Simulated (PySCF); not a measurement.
## NMR shielding calculation, with input and output: CH₈OP₂Si

The run: NMR shielding calculation of CH₈OP₂Si. Method and program: GIAO PBE0/pcSseg-1 NMR shielding, non-relativistic, gas phase (PySCF 2.14.0).

The geometry comes from this level: GFN2-xTB. Figures and captions count atoms from 1; the log counts them from 0 in places.

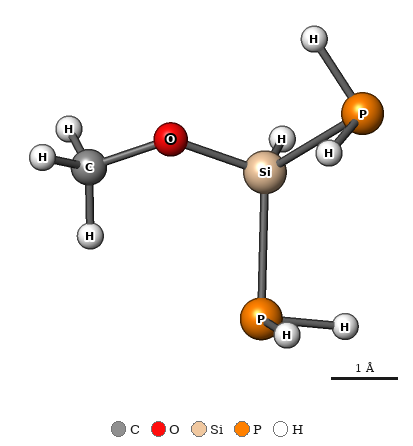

**Figure 1.** The structure (ball-and-stick view, seen at a tilt).

Input:
```
{"job": {"kind": "nmr", "xc": "PBE0", "basis": "pcSseg-1", "pop": false}, "charge": 0, "multiplicity": 1}
C      0.188446     2.105915    -0.088418
O      0.653220     0.811791    -0.354712
Si    -0.242156    -0.535794    -0.513948
P     -1.762548    -0.571750     1.157628
P      1.242281    -2.224484    -0.605170
H     -0.084031     2.602545    -1.021662
H     -0.685131     2.078820     0.568155
H      0.991725     2.659899     0.397709
H     -1.004850    -0.513902    -1.772465
H     -2.352451    -1.753203     0.757255
H     -0.953440    -1.219452     2.076250
H      2.204319    -1.474661    -1.253278
H      1.800225    -1.965237     0.634928
```

The first line tells a small driver script what to run in PySCF; the rest is the geometry in Å.

Launch command:
```bash
OMP_NUM_THREADS=1 python <driver script> task.json out
```

Output:
```
coarse grid: 12008 points
cycle   1  E = -1089.6863224107  dE =  3.544e-01  |g| = 6.386e-01  |ddm| = 3.133e+00
cycle   2  E = -1089.5559992067  dE =  1.303e-01  |g| = 1.052e+00  |ddm| = 1.548e+00
cycle   3  E = -1089.7600931577  dE = -2.041e-01  |g| = 7.104e-02  |ddm| = 1.106e+00
cycle   4  E = -1089.7611280129  dE = -1.035e-03  |g| = 2.769e-02  |ddm| = 1.172e-01
cycle   5  E = -1089.7613243352  dE = -1.963e-04  |g| = 5.451e-03  |ddm| = 4.335e-02
cycle   6  E = -1089.7613317165  dE = -7.381e-06  |g| = 1.895e-03  |ddm| = 9.972e-03
final grid: 101176 points
cycle   7  E = -1089.8007844818  dE = -1.652e-05  |g| = 8.965e-03  |ddm| = 2.303e-02
cycle   8  E = -1089.8007716605  dE =  1.282e-05  |g| = 1.250e-02  |ddm| = 1.404e-02
cycle   9  E = -1089.8007991216  dE = -2.746e-05  |g| = 1.299e-03  |ddm| = 8.611e-03
cycle  10  E = -1089.8007994949  dE = -3.733e-07  |g| = 1.027e-04  |ddm| = 1.316e-03
cycle  11  E = -1089.8007994969  dE = -1.952e-09  |g| = 4.463e-05  |ddm| = 1.496e-04
cycle  12  E = -1089.8007994973  dE = -4.566e-10  |g| = 6.253e-06  |ddm| = 5.705e-05
```

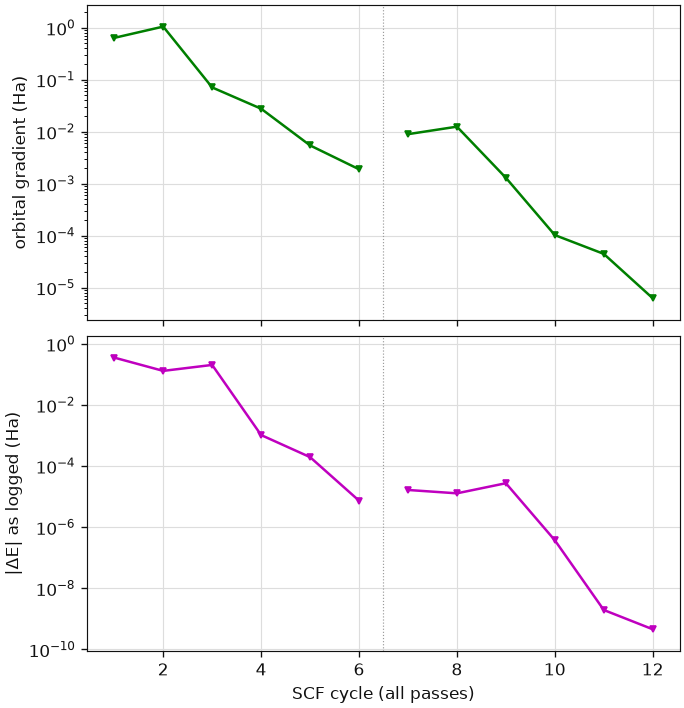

**Figure 2.** Convergence of the self-consistent field: orbital gradient and size of the energy change against the SCF cycle. The dotted line marks the change from a coarse to the final integration grid. The first 6 cycles use a coarse grid, the final grid takes over at cycle 7, and the field converges after 12 cycles in all.

```
converged SCF energy = -1089.8007994973

GIAO shielding tensors (ppm)
atom      isotropic    diamagn.    paramagn.     s11        s22        s33       span
  0 C      132.565     243.642    -111.077    105.417    108.042    184.237     78.820
  1 O      319.968     399.391     -79.423    261.907    345.903    352.095     90.187
  2 Si     336.866     881.226    -544.360    252.328    335.555    422.716    170.388
  3 P      611.030     968.495    -357.465    530.953    619.416    682.722    151.769
  4 P      571.529     968.328    -396.799    524.958    566.364    623.266     98.309
  5 H       28.051      28.497      -0.446     23.800     25.372     34.981     11.181
  6 H       27.760      29.696      -1.937     22.443     27.878     32.958     10.514
  7 H       27.821      28.605      -0.784     23.334     25.439     34.688     11.354
  8 H       26.008      30.028      -4.020     23.303     24.082     30.638      7.335
  9 H       30.966      30.470       0.496     26.363     27.260     39.276     12.913
 10 H       30.698      31.567      -0.869     25.587     28.239     38.269     12.682
 11 H       29.914      31.386      -1.471     24.719     27.325     37.700     12.981
 12 H       30.292      32.050      -1.758     25.906     28.071     36.898     10.992
```

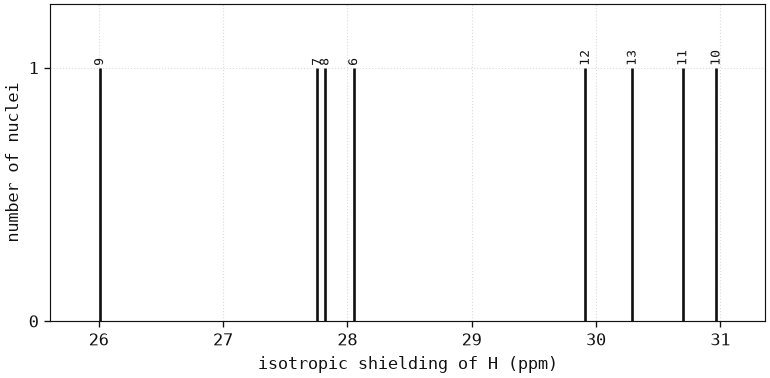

**Figure 3.** Isotropic shieldings of the hydrogen nuclei in this fixed geometry, labelled by atom number; shielding grows to the right, so chemical shift grows to the left. The least shielded is H9 (26.0 ppm), the most shielded H10 (31.0 ppm).

Summary:

```tsv
quantity	value
outcome	converged
total energy	−1089.800799 hartree
HOMO	−7.24 eV
LUMO	0.06 eV
dipole moment	1.19 D
isotropic shielding, C	132.6 ppm
isotropic shielding, O	320.0 ppm
isotropic shielding, Si	336.9 ppm
isotropic shielding, P	571.5 to 611.0 ppm
isotropic shielding, H	26.0 to 31.0 ppm
hardware	1 CPU thread, shared host
wall time	11 s
peak memory	0.72 GiB
```

Remarks:

Settings chosen away from the usual ones: PBE0/pcSseg-1.

Hardware used: one thread of Arm Neoverse V1. The machine was shared with other jobs.
